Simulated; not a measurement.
**Molecular dynamics of CH10Si2 (part 1 of 3)**

System: CH10Si2.
Method: RKS BLYP-D4/6-31G*.

It belongs to a series of runs on one base structure; here: dynamics from the highest image of the converged band. Figures and captions count atoms from 1; the log counts them from 0 in places.

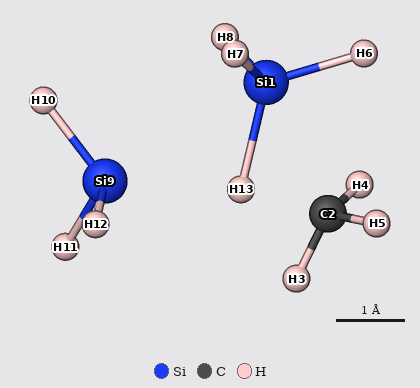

**Figure 1.** The input geometry (ball-and-stick view, seen at a tilt; atoms are numbered from 1 in the order of the input). Bond lengths as drawn: C–H 1.10 to 1.11 Å and H–Si 1.49 to 1.66 Å.

**Input file**
```yaml
crystal:
  periodic: [false, false, false]
  atoms:
    - { symbol: Si, position_ang: [-0.155751, -0.021096, 0.103013] }
    - { symbol: C, position_ang: [0.305406, 0.063992, 2.31499] }
    - { symbol: H, position_ang: [-0.367539, 0.088586, 3.192432] }
    - { symbol: H, position_ang: [0.872809, -0.878193, 2.316348] }
    - { symbol: H, position_ang: [0.966577, 0.9417, 2.326183] }
    - { symbol: H, position_ang: [1.359103, -0.021771, 0.007512] }
    - { symbol: H, position_ang: [-0.527787, 1.080025, -0.844945] }
    - { symbol: H, position_ang: [-0.585998, -1.400591, -0.251651] }
    - { symbol: Si, position_ang: [-2.827937, 0.453322, 0.874679] }
    - { symbol: H, position_ang: [-3.447465, -0.007901, -0.421993] }
    - { symbol: H, position_ang: [-3.61105, -0.213212, 1.982761] }
    - { symbol: H, position_ang: [-3.127162, 1.929673, 0.978235] }
    - { symbol: H, position_ang: [-0.878206, 0.206366, 1.577442] }
basis:
  gaussian: { orbitals: "6-31G*" }
hamiltonian:
  xc: blyp
  dispersion: d4
md:
  timestep: 0.5
  n_steps: 200
  ensemble: nve
  temperature: 100.0
  initial_velocities: maxwell_boltzmann
  seed: 11158
```

Hardware: 1 thread of Arm Neoverse V1, 24 GiB of memory available, shared host.

Launched with:
```bash
dft run input.yaml --threads 1 --pin off --max-ram 2048MiB --backend cpu --events-out ev --progress --plain --runs-dir out
```

**What the program printed**
```
Engine: dft, aarch64-unknown-linux-gnu
Functional definition: BLYP
  parameter beta = 0.0042
  parameter a = 0.04918
  parameter b = 0.132
  parameter c = 0.2533
  parameter d = 0.349
  exchange = b88_x(beta = beta)
  correlation = lyp_c(a = a, b = b, c = c, d = d)
1035 factors; their error is unknown
mean field evaluation 1: about -16942.9380 eV, gradient 4.7e1 eV
mean field evaluation 2: about -16933.3245 eV, gradient 6.9e1 eV
mean field evaluation 4: about -16948.5801 eV, gradient 4.4e0 eV
mean field evaluation 8: about -16948.6669 eV, gradient 4.8e-2 eV
mean field evaluation 16: about -16948.5793 eV, gradient 5.6e-5 eV
mean field -16948.57933807 eV, -622.8488025143 hartree, gradient 5.6e-5 eV, S^2 0.000000; 0 other end points of the search recorded, 0 dependent functions left out
the calculation of the forces begins
reference -16948.57969452 eV, -622.8488156136 hartree; 22, 22 occupied and 51, 51 virtual orbitals, 1035 factors
md step     0: t =     0.00 fs  T =   100.0 K  F+E_penalty+E_count = -16949.13258376 eV  E_kin = 0.142186 eV  conserved = -16948.99039776 eV  (26 SCF iters)
these checks for a lower state are left out or cut short: starts, cluster_reference, orbital_swaps, neighbouring_geometries, increment
1035 factors; their error is unknown
mean field -16948.57694044 eV, -622.8487144032 hartree, gradient 1.3e-5 eV, S^2 0.000000; 0 other end points of the search recorded, 0 dependent functions left out
the calculation of the forces begins
reference -16948.57729681 eV, -622.8487274996 hartree; 22, 22 occupied and 51, 51 virtual orbitals, 1035 factors
md step     1: t =     0.50 fs  T =    98.2 K  F+E_penalty+E_count = -16949.12993538 eV  E_kin = 0.139571 eV  conserved = -16948.99036441 eV  (30 SCF iters)
[... from here on the SCF iterations and repeated set-up lines of each step are left out, up to the last step ...]
md step     2: t =     1.00 fs  T =    93.0 K  F+E_penalty+E_count = -16949.12246363 eV  E_kin = 0.132210 eV  conserved = -16948.99025332 eV  (29 SCF iters)
md step     3: t =     1.50 fs  T =    85.7 K  F+E_penalty+E_count = -16949.11194286 eV  E_kin = 0.121851 eV  conserved = -16948.99009193 eV  (29 SCF iters)
md step     4: t =     2.00 fs  T =    78.1 K  F+E_penalty+E_count = -16949.10091921 eV  E_kin = 0.110992 eV  conserved = -16948.98992673 eV  (28 SCF iters)
md step     5: t =     2.50 fs  T =    71.9 K  F+E_penalty+E_count = -16949.09198472 eV  E_kin = 0.102177 eV  conserved = -16948.98980737 eV  (29 SCF iters)
md step     6: t =     3.00 fs  T =    68.4 K  F+E_penalty+E_count = -16949.08701527 eV  E_kin = 0.097250 eV  conserved = -16948.98976517 eV  (29 SCF iters)
md step     7: t =     3.50 fs  T =    68.1 K  F+E_penalty+E_count = -16949.08668844 eV  E_kin = 0.096888 eV  conserved = -16948.98980027 eV  (29 SCF iters)
md step     8: t =     4.00 fs  T =    70.8 K  F+E_penalty+E_count = -16949.09048234 eV  E_kin = 0.100600 eV  conserved = -16948.98988234 eV  (30 SCF iters)
md step     9: t =     4.50 fs  T =    75.4 K  F+E_penalty+E_count = -16949.09713747 eV  E_kin = 0.107171 eV  conserved = -16948.98996631 eV  (29 SCF iters)
md step    10: t =     5.00 fs  T =    81.1 K  F+E_penalty+E_count = -16949.10535149 eV  E_kin = 0.115340 eV  conserved = -16948.99001177 eV  (29 SCF iters)
md step    11: t =     5.50 fs  T =    87.5 K  F+E_penalty+E_count = -16949.11441250 eV  E_kin = 0.124416 eV  conserved = -16948.98999674 eV  (29 SCF iters)
md step    12: t =     6.00 fs  T =    94.7 K  F+E_penalty+E_count = -16949.12455698 eV  E_kin = 0.134636 eV  conserved = -16948.98992146 eV  (29 SCF iters)
md step    13: t =     6.50 fs  T =   103.5 K  F+E_penalty+E_count = -16949.13698637 eV  E_kin = 0.147182 eV  conserved = -16948.98980465 eV  (29 SCF iters)
md step    14: t =     7.00 fs  T =   115.3 K  F+E_penalty+E_count = -16949.15359356 eV  E_kin = 0.163916 eV  conserved = -16948.98967725 eV  (28 SCF iters)
md step    15: t =     7.50 fs  T =   131.5 K  F+E_penalty+E_count = -16949.17649465 eV  E_kin = 0.186917 eV  conserved = -16948.98957772 eV  (28 SCF iters)
md step    16: t =     8.00 fs  T =   153.2 K  F+E_penalty+E_count = -16949.20744463 eV  E_kin = 0.217894 eV  conserved = -16948.98955057 eV  (28 SCF iters)
md step    17: t =     8.50 fs  T =   181.1 K  F+E_penalty+E_count = -16949.24717635 eV  E_kin = 0.257531 eV  conserved = -16948.98964515 eV  (27 SCF iters)
md step    18: t =     9.00 fs  T =   214.4 K  F+E_penalty+E_count = -16949.29469139 eV  E_kin = 0.304780 eV  conserved = -16948.98991157 eV  (27 SCF iters, 3 dispersion substeps)
md step    19: t =     9.50 fs  T =   250.5 K  F+E_penalty+E_count = -16949.34659846 eV  E_kin = 0.356217 eV  conserved = -16948.99038129 eV  (27 SCF iters, 3 dispersion substeps)
md step    20: t =    10.00 fs  T =   285.4 K  F+E_penalty+E_count = -16949.39676231 eV  E_kin = 0.405733 eV  conserved = -16948.99102923 eV  (27 SCF iters, 3 dispersion substeps)
md step    21: t =    10.50 fs  T =   313.1 K  F+E_penalty+E_count = -16949.43686368 eV  E_kin = 0.445151 eV  conserved = -16948.99171281 eV  (29 SCF iters, 3 dispersion substeps)
md step    22: t =    11.00 fs  T =   328.2 K  F+E_penalty+E_count = -16949.45871022 eV  E_kin = 0.466584 eV  conserved = -16948.99212614 eV  (29 SCF iters, 3 dispersion substeps)
md step    23: t =    11.50 fs  T =   328.4 K  F+E_penalty+E_count = -16949.45880922 eV  E_kin = 0.466939 eV  conserved = -16948.99187047 eV  (29 SCF iters, 3 dispersion substeps)
md step    24: t =    12.00 fs  T =   318.7 K  F+E_penalty+E_count = -16949.44391800 eV  E_kin = 0.453171 eV  conserved = -16948.99074713 eV  (29 SCF iters, 3 dispersion substeps)
md step    25: t =    12.50 fs  T =   312.3 K  F+E_penalty+E_count = -16949.43317263 eV  E_kin = 0.444007 eV  conserved = -16948.98916566 eV  (28 SCF iters, 3 dispersion substeps)
md step    26: t =    13.00 fs  T =   325.8 K  F+E_penalty+E_count = -16949.45134213 eV  E_kin = 0.463209 eV  conserved = -16948.98813317 eV  (28 SCF iters, 3 dispersion substeps)
md step    27: t =    13.50 fs  T =   369.7 K  F+E_penalty+E_count = -16949.51406963 eV  E_kin = 0.525612 eV  conserved = -16948.98845763 eV  (28 SCF iters, 3 dispersion substeps)
md step    28: t =    14.00 fs  T =   440.6 K  F+E_penalty+E_count = -16949.61645296 eV  E_kin = 0.626532 eV  conserved = -16948.98992054 eV  (28 SCF iters, 3 dispersion substeps)
md step    29: t =    14.50 fs  T =   523.7 K  F+E_penalty+E_count = -16949.73615440 eV  E_kin = 0.744625 eV  conserved = -16948.99152930 eV  (29 SCF iters, 3 dispersion substeps)
md step    30: t =    15.00 fs  T =   601.5 K  F+E_penalty+E_count = -16949.84768971 eV  E_kin = 0.855216 eV  conserved = -16948.99247364 eV  (29 SCF iters, 3 dispersion substeps)
md step    31: t =    15.50 fs  T =   662.6 K  F+E_penalty+E_count = -16949.93476237 eV  E_kin = 0.942169 eV  conserved = -16948.99259365 eV  (29 SCF iters, 3 dispersion substeps)
md step    32: t =    16.00 fs  T =   704.2 K  F+E_penalty+E_count = -16949.99348715 eV  E_kin = 1.001333 eV  conserved = -16948.99215430 eV  (29 SCF iters, 3 dispersion substeps)
md step    33: t =    16.50 fs  T =   729.7 K  F+E_penalty+E_count = -16950.02905254 eV  E_kin = 1.037574 eV  conserved = -16948.99147848 eV  (29 SCF iters, 3 dispersion substeps)
md step    34: t =    17.00 fs  T =   745.7 K  F+E_penalty+E_count = -16950.05100119 eV  E_kin = 1.060225 eV  conserved = -16948.99077661 eV  (29 SCF iters, 3 dispersion substeps)
md step    35: t =    17.50 fs  T =   759.4 K  F+E_penalty+E_count = -16950.06986522 eV  E_kin = 1.079718 eV  conserved = -16948.99014747 eV  (29 SCF iters, 3 dispersion substeps)
md step    36: t =    18.00 fs  T =   777.7 K  F+E_penalty+E_count = -16950.09540460 eV  E_kin = 1.105773 eV  conserved = -16948.98963181 eV  (29 SCF iters, 3 dispersion substeps)
md step    37: t =    18.50 fs  T =   806.3 K  F+E_penalty+E_count = -16950.13576766 eV  E_kin = 1.146512 eV  conserved = -16948.98925550 eV  (27 SCF iters, 3 dispersion substeps)
md step    38: t =    19.00 fs  T =   849.5 K  F+E_penalty+E_count = -16950.19693872 eV  E_kin = 1.207884 eV  conserved = -16948.98905473 eV  (29 SCF iters, 3 dispersion substeps)
md step    39: t =    19.50 fs  T =   909.4 K  F+E_penalty+E_count = -16950.28211654 eV  E_kin = 1.293037 eV  conserved = -16948.98907969 eV  (29 SCF iters, 3 dispersion substeps)
md step    40: t =    20.00 fs  T =   985.7 K  F+E_penalty+E_count = -16950.39093584 eV  E_kin = 1.401546 eV  conserved = -16948.98939034 eV  (28 SCF iters, 3 dispersion substeps)
md step    41: t =    20.50 fs  T =  1075.1 K  F+E_penalty+E_count = -16950.51862130 eV  E_kin = 1.528584 eV  conserved = -16948.99003704 eV  (28 SCF iters, 3 dispersion substeps)
md step    42: t =    21.00 fs  T =  1170.6 K  F+E_penalty+E_count = -16950.65538509 eV  E_kin = 1.664365 eV  conserved = -16948.99102007 eV  (28 SCF iters, 3 dispersion substeps)
md step    43: t =    21.50 fs  T =  1262.1 K  F+E_penalty+E_count = -16950.78668857 eV  E_kin = 1.794468 eV  conserved = -16948.99222099 eV  (28 SCF iters, 3 dispersion substeps)
md step    44: t =    22.00 fs  T =  1337.7 K  F+E_penalty+E_count = -16950.89536439 eV  E_kin = 1.902052 eV  conserved = -16948.99331267 eV  (28 SCF iters, 3 dispersion substeps)
md step    45: t =    22.50 fs  T =  1387.6 K  F+E_penalty+E_count = -16950.96677913 eV  E_kin = 1.973042 eV  conserved = -16948.99373744 eV  (28 SCF iters, 3 dispersion substeps)
md step    46: t =    23.00 fs  T =  1409.6 K  F+E_penalty+E_count = -16950.99715878 eV  E_kin = 2.004231 eV  conserved = -16948.99292771 eV  (28 SCF iters, 3 dispersion substeps)
md step    47: t =    23.50 fs  T =  1414.0 K  F+E_penalty+E_count = -16951.00141158 eV  E_kin = 2.010511 eV  conserved = -16948.99090096 eV  (28 SCF iters, 3 dispersion substeps)
md step    48: t =    24.00 fs  T =  1422.7 K  F+E_penalty+E_count = -16951.01170371 eV  E_kin = 2.022940 eV  conserved = -16948.98876374 eV  (28 SCF iters, 3 dispersion substeps)
md step    49: t =    24.50 fs  T =  1457.5 K  F+E_penalty+E_count = -16951.06052312 eV  E_kin = 2.072424 eV  conserved = -16948.98809933 eV  (28 SCF iters, 3 dispersion substeps)
md step    50: t =    25.00 fs  T =  1525.1 K  F+E_penalty+E_count = -16951.15792527 eV  E_kin = 2.168542 eV  conserved = -16948.98938333 eV  (27 SCF iters, 3 dispersion substeps)
md step    51: t =    25.50 fs  T =  1612.9 K  F+E_penalty+E_count = -16951.28475962 eV  E_kin = 2.293280 eV  conserved = -16948.99147986 eV  (28 SCF iters, 3 dispersion substeps)
md step    52: t =    26.00 fs  T =  1699.0 K  F+E_penalty+E_count = -16951.40862857 eV  E_kin = 2.415671 eV  conserved = -16948.99295780 eV  (28 SCF iters, 3 dispersion substeps)
md step    53: t =    26.50 fs  T =  1766.5 K  F+E_penalty+E_count = -16951.50495773 eV  E_kin = 2.511663 eV  conserved = -16948.99329436 eV  (27 SCF iters, 3 dispersion substeps)
md step    54: t =    27.00 fs  T =  1809.7 K  F+E_penalty+E_count = -16951.56590588 eV  E_kin = 2.573115 eV  conserved = -16948.99279115 eV  (28 SCF iters, 3 dispersion substeps)
md step    55: t =    27.50 fs  T =  1832.1 K  F+E_penalty+E_count = -16951.59700027 eV  E_kin = 2.605050 eV  conserved = -16948.99195074 eV  (28 SCF iters, 3 dispersion substeps)
md step    56: t =    28.00 fs  T =  1841.8 K  F+E_penalty+E_count = -16951.60994451 eV  E_kin = 2.618831 eV  conserved = -16948.99111335 eV  (28 SCF iters, 3 dispersion substeps)
md step    57: t =    28.50 fs  T =  1847.5 K  F+E_penalty+E_count = -16951.61724330 eV  E_kin = 2.626820 eV  conserved = -16948.99042323 eV  (27 SCF iters, 3 dispersion substeps)
md step    58: t =    29.00 fs  T =  1856.5 K  F+E_penalty+E_count = -16951.62961094 eV  E_kin = 2.639696 eV  conserved = -16948.98991534 eV  (27 SCF iters, 3 dispersion substeps)
md step    59: t =    29.50 fs  T =  1874.7 K  F+E_penalty+E_count = -16951.65510303 eV  E_kin = 2.665510 eV  conserved = -16948.98959255 eV  (27 SCF iters, 3 dispersion substeps)
md step    60: t =    30.00 fs  T =  1905.5 K  F+E_penalty+E_count = -16951.69886760 eV  E_kin = 2.709403 eV  conserved = -16948.98946496 eV  (26 SCF iters, 3 dispersion substeps)
md step    61: t =    30.50 fs  T =  1950.5 K  F+E_penalty+E_count = -16951.76290477 eV  E_kin = 2.773347 eV  conserved = -16948.98955815 eV  (27 SCF iters, 3 dispersion substeps)
md step    62: t =    31.00 fs  T =  2008.5 K  F+E_penalty+E_count = -16951.84565025 eV  E_kin = 2.855743 eV  conserved = -16948.98990769 eV  (26 SCF iters, 3 dispersion substeps)
md step    63: t =    31.50 fs  T =  2075.4 K  F+E_penalty+E_count = -16951.94147668 eV  E_kin = 2.950940 eV  conserved = -16948.99053642 eV  (27 SCF iters, 3 dispersion substeps)
md step    64: t =    32.00 fs  T =  2144.4 K  F+E_penalty+E_count = -16952.04047743 eV  E_kin = 3.049061 eV  conserved = -16948.99141594 eV  (27 SCF iters, 3 dispersion substeps)
md step    65: t =    32.50 fs  T =  2206.1 K  F+E_penalty+E_count = -16952.12915438 eV  E_kin = 3.136748 eV  conserved = -16948.99240686 eV  (27 SCF iters, 3 dispersion substeps)
md step    66: t =    33.00 fs  T =  2250.4 K  F+E_penalty+E_count = -16952.19287974 eV  E_kin = 3.199683 eV  conserved = -16948.99319632 eV  (27 SCF iters, 3 dispersion substeps)
md step    67: t =    33.50 fs  T =  2270.0 K  F+E_penalty+E_count = -16952.22090100 eV  E_kin = 3.227585 eV  conserved = -16948.99331606 eV  (27 SCF iters, 3 dispersion substeps)
md step    68: t =    34.00 fs  T =  2265.3 K  F+E_penalty+E_count = -16952.21328236 eV  E_kin = 3.220898 eV  conserved = -16948.99238470 eV  (27 SCF iters, 3 dispersion substeps)
md step    69: t =    34.50 fs  T =  2247.3 K  F+E_penalty+E_count = -16952.18593135 eV  E_kin = 3.195354 eV  conserved = -16948.99057709 eV  (26 SCF iters, 3 dispersion substeps)
md step    70: t =    35.00 fs  T =  2235.2 K  F+E_penalty+E_count = -16952.16705110 eV  E_kin = 3.178164 eV  conserved = -16948.98888685 eV  (26 SCF iters, 3 dispersion substeps)
md step    71: t =    35.50 fs  T =  2246.1 K  F+E_penalty+E_count = -16952.18215806 eV  E_kin = 3.193660 eV  conserved = -16948.98849768 eV  (27 SCF iters, 3 dispersion substeps)
md step    72: t =    36.00 fs  T =  2284.0 K  F+E_penalty+E_count = -16952.23712865 eV  E_kin = 3.247502 eV  conserved = -16948.98962682 eV  (26 SCF iters, 3 dispersion substeps)
md step    73: t =    36.50 fs  T =  2337.6 K  F+E_penalty+E_count = -16952.31507599 eV  E_kin = 3.323747 eV  conserved = -16948.99132946 eV  (27 SCF iters, 3 dispersion substeps)
md step    74: t =    37.00 fs  T =  2389.2 K  F+E_penalty+E_count = -16952.38968355 eV  E_kin = 3.397152 eV  conserved = -16948.99253179 eV  (27 SCF iters, 3 dispersion substeps)
md step    75: t =    37.50 fs  T =  2425.1 K  F+E_penalty+E_count = -16952.44106919 eV  E_kin = 3.448207 eV  conserved = -16948.99286209 eV  (26 SCF iters, 3 dispersion substeps)
md step    76: t =    38.00 fs  T =  2440.2 K  F+E_penalty+E_count = -16952.46215655 eV  E_kin = 3.469604 eV  conserved = -16948.99255238 eV  (26 SCF iters, 3 dispersion substeps)
md step    77: t =    38.50 fs  T =  2436.3 K  F+E_penalty+E_count = -16952.45604800 eV  E_kin = 3.464076 eV  conserved = -16948.99197211 eV  (27 SCF iters, 3 dispersion substeps)
md step    78: t =    39.00 fs  T =  2418.9 K  F+E_penalty+E_count = -16952.43075921 eV  E_kin = 3.439399 eV  conserved = -16948.99135989 eV  (25 SCF iters, 3 dispersion substeps)
md step    79: t =    39.50 fs  T =  2394.5 K  F+E_penalty+E_count = -16952.39546345 eV  E_kin = 3.404658 eV  conserved = -16948.99080514 eV  (26 SCF iters, 3 dispersion substeps)
md step    80: t =    40.00 fs  T =  2369.1 K  F+E_penalty+E_count = -16952.35883317 eV  E_kin = 3.368506 eV  conserved = -16948.99032725 eV  (27 SCF iters, 3 dispersion substeps)
md step    81: t =    40.50 fs  T =  2348.0 K  F+E_penalty+E_count = -16952.32849750 eV  E_kin = 3.338559 eV  conserved = -16948.98993895 eV  (28 SCF iters, 3 dispersion substeps)
md step    82: t =    41.00 fs  T =  2335.7 K  F+E_penalty+E_count = -16952.31069205 eV  E_kin = 3.321019 eV  conserved = -16948.98967319 eV  (29 SCF iters, 3 dispersion substeps)
md step    83: t =    41.50 fs  T =  2335.0 K  F+E_penalty+E_count = -16952.30967550 eV  E_kin = 3.320093 eV  conserved = -16948.98958249 eV  (28 SCF iters, 3 dispersion substeps)
md step    84: t =    42.00 fs  T =  2347.0 K  F+E_penalty+E_count = -16952.32688399 eV  E_kin = 3.337156 eV  conserved = -16948.98972823 eV  (26 SCF iters, 3 dispersion substeps)
md step    85: t =    42.50 fs  T =  2370.0 K  F+E_penalty+E_count = -16952.35999830 eV  E_kin = 3.369839 eV  conserved = -16948.99015957 eV  (28 SCF iters, 3 dispersion substeps)
md step    86: t =    43.00 fs  T =  2399.2 K  F+E_penalty+E_count = -16952.40226150 eV  E_kin = 3.411379 eV  conserved = -16948.99088285 eV  (27 SCF iters, 3 dispersion substeps)
md step    87: t =    43.50 fs  T =  2426.9 K  F+E_penalty+E_count = -16952.44255923 eV  E_kin = 3.450747 eV  conserved = -16948.99181267 eV  (28 SCF iters, 3 dispersion substeps)
md step    88: t =    44.00 fs  T =  2443.5 K  F+E_penalty+E_count = -16952.46698521 eV  E_kin = 3.474267 eV  conserved = -16948.99271853 eV  (28 SCF iters, 3 dispersion substeps)
md step    89: t =    44.50 fs  T =  2440.1 K  F+E_penalty+E_count = -16952.46262305 eV  E_kin = 3.469418 eV  conserved = -16948.99320527 eV  (26 SCF iters, 3 dispersion substeps)
md step    90: t =    45.00 fs  T =  2412.8 K  F+E_penalty+E_count = -16952.42357040 eV  E_kin = 3.430724 eV  conserved = -16948.99284624 eV  (27 SCF iters, 3 dispersion substeps)
md step    91: t =    45.50 fs  T =  2366.9 K  F+E_penalty+E_count = -16952.35695267 eV  E_kin = 3.365413 eV  conserved = -16948.99153957 eV  (26 SCF iters, 3 dispersion substeps)
md step    92: t =    46.00 fs  T =  2316.5 K  F+E_penalty+E_count = -16952.28365934 eV  E_kin = 3.293785 eV  conserved = -16948.98987470 eV  (27 SCF iters, 3 dispersion substeps)
md step    93: t =    46.50 fs  T =  2278.8 K  F+E_penalty+E_count = -16952.22910552 eV  E_kin = 3.240189 eV  conserved = -16948.98891623 eV  (26 SCF iters, 3 dispersion substeps)
md step    94: t =    47.00 fs  T =  2263.6 K  F+E_penalty+E_count = -16952.20774148 eV  E_kin = 3.218463 eV  conserved = -16948.98927862 eV  (28 SCF iters, 3 dispersion substeps)
md step    95: t =    47.50 fs  T =  2267.3 K  F+E_penalty+E_count = -16952.21426290 eV  E_kin = 3.223742 eV  conserved = -16948.99052070 eV  (26 SCF iters, 3 dispersion substeps)
md step    96: t =    48.00 fs  T =  2277.3 K  F+E_penalty+E_count = -16952.22974193 eV  E_kin = 3.238060 eV  conserved = -16948.99168161 eV  (27 SCF iters, 3 dispersion substeps)
md step    97: t =    48.50 fs  T =  2281.0 K  F+E_penalty+E_count = -16952.23546570 eV  E_kin = 3.243272 eV  conserved = -16948.99219414 eV  (24 SCF iters, 3 dispersion substeps)
md step    98: t =    49.00 fs  T =  2271.5 K  F+E_penalty+E_count = -16952.22182933 eV  E_kin = 3.229727 eV  conserved = -16948.99210197 eV  (27 SCF iters, 3 dispersion substeps)
md step    99: t =    49.50 fs  T =  2248.3 K  F+E_penalty+E_count = -16952.18851952 eV  E_kin = 3.196814 eV  conserved = -16948.99170549 eV  (27 SCF iters, 3 dispersion substeps)
md step   100: t =    50.00 fs  T =  2214.9 K  F+E_penalty+E_count = -16952.14048114 eV  E_kin = 3.149244 eV  conserved = -16948.99123690 eV  (27 SCF iters, 3 dispersion substeps)
md step   101: t =    50.50 fs  T =  2175.8 K  F+E_penalty+E_count = -16952.08441479 eV  E_kin = 3.093629 eV  conserved = -16948.99078583 eV  (26 SCF iters, 3 dispersion substeps)
md step   102: t =    51.00 fs  T =  2135.8 K  F+E_penalty+E_count = -16952.02720762 eV  E_kin = 3.036845 eV  conserved = -16948.99036274 eV  (26 SCF iters, 3 dispersion substeps)
```

Cost: the BLYP-D4/6-31G* dynamics run behind this (13 atoms in its input) took 8.8 min of wall time on one thread of Arm Neoverse V1. The machine was shared, and the program was a development build.
